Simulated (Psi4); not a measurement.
# B2PH5 (SMILES BBP), step by step

Aim: a structure relaxation (PBE/cc-pVDZ), then vibrational wavenumbers of B2PH5. 

The calculation is run with Psi4 1.11.

### Step 1. Starting point

The species is B2PH5 (8 atoms), meant as a singlet with charge 0. As SMILES, `BBP`. The coordinates come from a GFN2-xTB relaxation. This is one conformer, not always the lowest. The run starts from this shape.

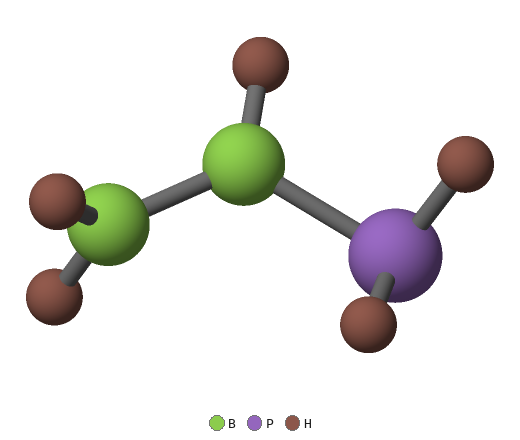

Viewed from a chosen angle; boron green, phosphorus purple, hydrogen brown.

### Step 2. A structure relaxation at PBE/cc-pVDZ (density fitting) (run 1)

b2h5p.xyz reads:

```xyz
8
B2H5P
B     -1.166700     0.722700    -0.454440
B      0.411360     0.478610    -0.219570
P      1.111750    -1.251810     0.058420
H     -1.706380     0.533320    -1.479390
H     -1.877700     1.069970     0.414140
H      1.252690     1.299160    -0.262680
H      0.083870    -1.855390     0.768230
H      1.891120    -0.996560     1.175310
```

run.py reads:

```python
import numpy as np
from ase.calculators.psi4 import Psi4
from ase.io import read
from ase.optimize import BFGS

mol = read('b2h5p.xyz')
calc = Psi4(atoms=mol, method='pbe', basis='cc-pVDZ', memory='1600MB', num_threads=1, charge=0, multiplicity=1, label='psi4-calc')
mol.calc = calc

opt = BFGS(mol)
done = opt.run(fmax=0.02, steps=40)
print('converged:', done)
for s, p in zip(mol.symbols, mol.positions):
    print(f'{s:2s} {p[0]:12.6f} {p[1]:12.6f} {p[2]:12.6f}')
```

Command:

```console
python run.py
```

psi4-calc.dat:

```text
[...]
  Running in c1 symmetry.
[...]
  Nuclear repulsion =   74.776643991950266
[...]
  Multiplicity = 1
[...]
  Nalpha       = 15
  Nbeta        = 15
[...]
    Number of basis functions: 71
[...]
   @DF-RKS iter   1:  -393.47951627704305   -3.25779e-01   7.64648e-03 DIIS/ADIIS
[...]
   @DF-RKS iter  12:  -393.73900984248604   -2.10321e-12   6.47015e-09 DIIS
[...]
    Orbital Energies [Eh]
    ---------------------
    Doubly Occupied:
       1A    -76.327661     2A     -6.518789     3A     -6.518238
       4A     -6.316226     5A     -4.534595     6A     -4.532902
       7A     -4.530163     8A     -0.591901     9A     -0.470606
      10A     -0.400168    11A     -0.358715    12A     -0.313045
      13A     -0.296322    14A     -0.267792    15A     -0.233405
[...]
  @DF-RKS Final Energy:  -393.73900984248604
   => Energetics <=
    Nuclear Repulsion Energy =             74.7766439919502659
    One-Electron Energy =                -689.2501280059760802
    Two-Electron Energy =                 253.5987959492303787
    DFT Exchange-Correlation Energy =     -32.8643217776905701
    Empirical Dispersion Energy =           0.0000000000000000
    VV10 Nonlocal Energy =                  0.0000000000000000
    Total Energy =                       -393.7390098424860412
[...]
 Multipole Moments:
 ------------------------------------------------------------------------------------
     Multipole            Electronic (a.u.)      Nuclear  (a.u.)        Total (a.u.)
 ------------------------------------------------------------------------------------
 L = 1.  Multiply by 2.5417464519 to convert [e a0] to [Debye]
 Dipole X            :          1.4558125           -1.3673474            0.0884651
 Dipole Y            :         -0.9437679            0.8333274           -0.1104405
 Dipole Z            :         -0.9716797            1.2599204            0.2882407
 Magnitude           :                                                    0.3211011
[...]
  -Total Gradient:
     Atom            X                  Y                   Z
    ------   -----------------  -----------------  -----------------
       1       -0.000109564130    -0.000020641245     0.000013894091
       2       -0.000211265630     0.000276405794    -0.000108386749
       3       -0.000021158162    -0.000186655448    -0.000031803925
       4        0.000091520439    -0.000138465935     0.000312616686
       5        0.000184207799     0.000012822746    -0.000218729602
       6        0.000186162185     0.000155451951     0.000068552283
       7        0.000009689421    -0.000171597788    -0.000030927609
       8       -0.000121893483     0.000065224338    -0.000013595251
[...]
```

Standard output:

```text
Step     Time          Energy          fmax
BFGS:    0 hh:mm:ss   -10714.023486        1.248745
BFGS:    1 hh:mm:ss   -10714.112338        0.616973
BFGS:    2 hh:mm:ss   -10714.147534        0.448192
BFGS:    3 hh:mm:ss   -10714.162542        0.474856
BFGS:    4 hh:mm:ss   -10714.169890        0.319042
BFGS:    5 hh:mm:ss   -10714.172615        0.175067
BFGS:    6 hh:mm:ss   -10714.173941        0.145029
BFGS:    7 hh:mm:ss   -10714.175484        0.168381
BFGS:    8 hh:mm:ss   -10714.177308        0.163233
BFGS:    9 hh:mm:ss   -10714.178434        0.088377
BFGS:   10 hh:mm:ss   -10714.178893        0.061708
BFGS:   11 hh:mm:ss   -10714.179249        0.062789
BFGS:   12 hh:mm:ss   -10714.179704        0.076465
BFGS:   13 hh:mm:ss   -10714.180232        0.078685
BFGS:   14 hh:mm:ss   -10714.180654        0.063800
BFGS:   15 hh:mm:ss   -10714.180923        0.060759
BFGS:   16 hh:mm:ss   -10714.181159        0.048604
BFGS:   17 hh:mm:ss   -10714.181471        0.058147
BFGS:   18 hh:mm:ss   -10714.181796        0.047568
BFGS:   19 hh:mm:ss   -10714.182024        0.052732
BFGS:   20 hh:mm:ss   -10714.182183        0.052964
BFGS:   21 hh:mm:ss   -10714.182372        0.050638
BFGS:   22 hh:mm:ss   -10714.182664        0.063629
BFGS:   23 hh:mm:ss   -10714.182996        0.053105
BFGS:   24 hh:mm:ss   -10714.183211        0.032754
BFGS:   25 hh:mm:ss   -10714.183298        0.022857
BFGS:   26 hh:mm:ss   -10714.183351        0.023082
BFGS:   27 hh:mm:ss   -10714.183433        0.028446
BFGS:   28 hh:mm:ss   -10714.183538        0.029138
BFGS:   29 hh:mm:ss   -10714.183635        0.035614
BFGS:   30 hh:mm:ss   -10714.183701        0.033712
BFGS:   31 hh:mm:ss   -10714.183761        0.025470
BFGS:   32 hh:mm:ss   -10714.183834        0.027773
BFGS:   33 hh:mm:ss   -10714.183916        0.028748
BFGS:   34 hh:mm:ss   -10714.183986        0.026667
BFGS:   35 hh:mm:ss   -10714.184038        0.028909
BFGS:   36 hh:mm:ss   -10714.184088        0.024543
BFGS:   37 hh:mm:ss   -10714.184143        0.023404
BFGS:   38 hh:mm:ss   -10714.184190        0.018738
converged: True
B     -1.195741     0.745582    -0.480811
B      0.394216     0.478756    -0.189771
P      1.113819    -1.255632     0.080002
H     -1.750573     0.511510    -1.540638
H     -1.913545     1.184764     0.404218
H      1.245224     1.351226    -0.237530
H      0.087487    -1.971070     0.790046
H      2.017623    -1.042011     1.176971
```

Run time: 5.8 min. Hardware: 1 thread of Intel Xeon Platinum 8175M at 2.50GHz (Skylake/Cascade Lake), shared host; peak memory 1.5 GiB.

Step by step:

```
step  energy from the first frame kept (eV)  largest force (eV/Å)
   0                                 0.0000                1.2487
   2                                -0.1240                0.4482
   4                                -0.1464                0.3190
   6                                -0.1505                0.1450
   8                                -0.1538                0.1632
  10                                -0.1554                0.0617
  12                                -0.1562                0.0765
  14                                -0.1572                0.0638
  16                                -0.1577                0.0486
  18                                -0.1583                0.0476
  20                                -0.1587                0.0530
  22                                -0.1592                0.0636
  24                                -0.1597                0.0328
  26                                -0.1599                0.0231
  28                                -0.1601                0.0291
  30                                -0.1602                0.0337
  32                                -0.1603                0.0278
  34                                -0.1605                0.0267
  36                                -0.1606                0.0245
  38                                -0.1607                0.0187
```

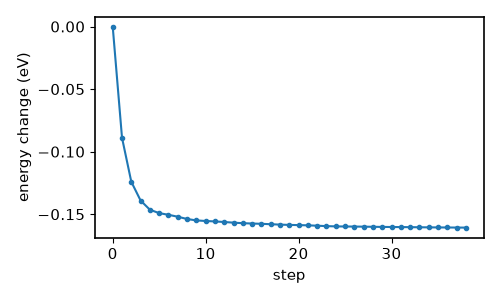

Energy along the run.

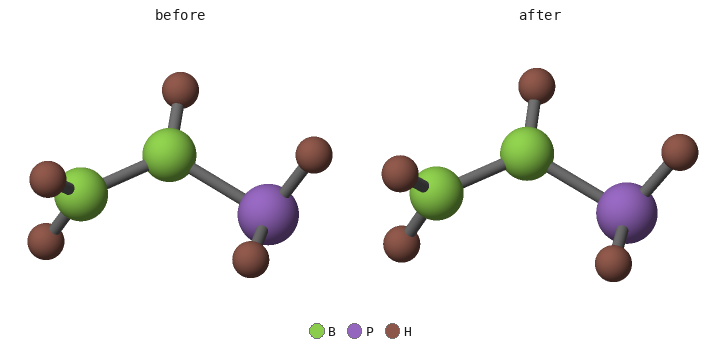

Before and after, at one scale.

After the run. Bond lengths: B1–B2 1.638 Å, B2–P3 1.897 Å, B1–H4 1.219 Å, B1–H5 1.221 Å, B2–H6 1.220 Å, P3–H7 1.439 Å, P3–H8 1.437 Å. Angles: B1–B2–P3 122.8°, B1–B2–H6 123.6°, P3–B2–H6 113.3°, B2–B1–H4 124.4°, B2–B1–H5 120.0°, B2–P3–H7 104.7°, B2–P3–H8 102.2°, H4–B1–H5 115.6°, H7–P3–H8 98.4°.

### Step 3. Vibrational wavenumbers at PBE/cc-pVDZ (density fitting) (run 2)

b2h5p_ase.py reads:

```python
import numpy as np
from ase.calculators.psi4 import Psi4
from ase import Atoms
from ase.vibrations import Vibrations

a = Atoms(['B', 'B', 'P', 'H', 'H', 'H', 'H', 'H'], positions=[
    [-1.188824, 0.743533, -0.492589],
    [0.401133, 0.476707, -0.201549],
    [1.120737, -1.257682, 0.068224],
    [-1.743656, 0.509461, -1.552416],
    [-1.906628, 1.182715, 0.392439],
    [1.252142, 1.349176, -0.249308],
    [0.094404, -1.973119, 0.778268],
    [2.024541, -1.044060, 1.165193],
])
calc = Psi4(atoms=a, method='pbe', basis='cc-pVDZ', memory='1600MB', num_threads=1, charge=0, multiplicity=1, label='calc')
a.calc = calc

vib = Vibrations(a, delta=0.02)
vib.run()
vib.summary()
```

Command:

```console
python b2h5p_ase.py
```

calc.dat:

```text
[...]
  Running in c1 symmetry.
[...]
  Nuclear repulsion =   74.711608599100529
[...]
  Multiplicity = 1
[...]
  Nalpha       = 15
  Nbeta        = 15
[...]
    Number of basis functions: 71
[...]
   @DF-RKS iter   1:  -393.47866959302229   -3.29195e-01   7.65706e-03 ADIIS/DIIS
[...]
   @DF-RKS iter  12:  -393.73892276481433   -2.44427e-12   6.43907e-09 DIIS
[...]
    Orbital Energies [Eh]
    ---------------------
    Doubly Occupied:
       1A    -76.328489     2A     -6.519012     3A     -6.518401
       4A     -6.316745     5A     -4.535144     6A     -4.533447
       7A     -4.530703     8A     -0.591069     9A     -0.470546
      10A     -0.400283    11A     -0.356967    12A     -0.313244
      13A     -0.296488    14A     -0.267999    15A     -0.233558
[...]
  @DF-RKS Final Energy:  -393.73892276481433
   => Energetics <=
    Nuclear Repulsion Energy =             74.7116085991005292
    One-Electron Energy =                -689.1193306063429418
    Two-Electron Energy =                 253.5293687811265215
    DFT Exchange-Correlation Energy =     -32.8605695386984280
    Empirical Dispersion Energy =           0.0000000000000000
    VV10 Nonlocal Energy =                  0.0000000000000000
    Total Energy =                       -393.7389227648143333
[...]
 Multipole Moments:
 ------------------------------------------------------------------------------------
     Multipole            Electronic (a.u.)      Nuclear  (a.u.)        Total (a.u.)
 ------------------------------------------------------------------------------------
 L = 1.  Multiply by 2.5417464519 to convert [e a0] to [Debye]
 Dipole X            :          1.4498099           -1.3673481            0.0824618
 Dipole Y            :         -0.9402108            0.8333271           -0.1068837
 Dipole Z            :         -0.9942163            1.2780237            0.2838075
 Magnitude           :                                                    0.3142781
[...]
  -Total Gradient:
     Atom            X                  Y                   Z
    ------   -----------------  -----------------  -----------------
       1       -0.000158257979     0.000024866586     0.000096554770
       2       -0.000122278307     0.000016509175    -0.000231902036
       3       -0.003686911732    -0.000582346342    -0.004743930253
       4        0.000102800401    -0.000134119969     0.000305588827
       5        0.000159670890     0.000022369586    -0.000230627567
       6        0.000200078777     0.000157828722     0.000049952945
       7        0.000310726758    -0.000156364960     0.000169126248
       8        0.003201536842     0.000643951452     0.004577083138
[...]
```

On the terminal:

```text
---------------------
  #    meV     cm^-1
---------------------
  0    3.0i     23.9i
  1    0.7i      5.6i
  2    0.1i      0.6i
  3    0.1       0.5
  4    0.2       1.4
  5    1.1       9.3
  6   15.3     123.1
  7   29.2     235.5
  8   39.7     320.0
  9   52.8     425.8
 10   67.0     540.6
 11   75.1     605.9
 12   79.2     638.5
 13   96.4     777.4
 14  102.1     823.1
 15  115.7     933.2
 16  123.2     994.1
 17  132.4    1068.1
 18  139.4    1124.4
 19  290.7    2344.8
 20  294.0    2371.5
 21  309.8    2499.0
 22  314.4    2536.2
 23  318.4    2567.9
---------------------
Zero-point energy: 1.298 eV
```

Run time: 7.3 min. Hardware: 1 thread of Intel Xeon Platinum 8175M at 2.50GHz (Skylake/Cascade Lake), shared host; peak memory 1.7 GiB.

### Step 4. Results

```
                                   quantity          value
run 1, PBE/cc-pVDZ: total energy at the end  -393.73901 Eh
          run 1, PBE/cc-pVDZ: dipole moment         0.82 D
            run 1, PBE/cc-pVDZ: HOMO energy       -6.35 eV
            run 1, PBE/cc-pVDZ: LUMO energy       -2.75 eV
          run 1, PBE/cc-pVDZ: HOMO–LUMO gap        3.60 eV
```

In words: The optimisation (run 1, PBE/cc-pVDZ) took 38 steps and changed the energy by -0.161 eV.
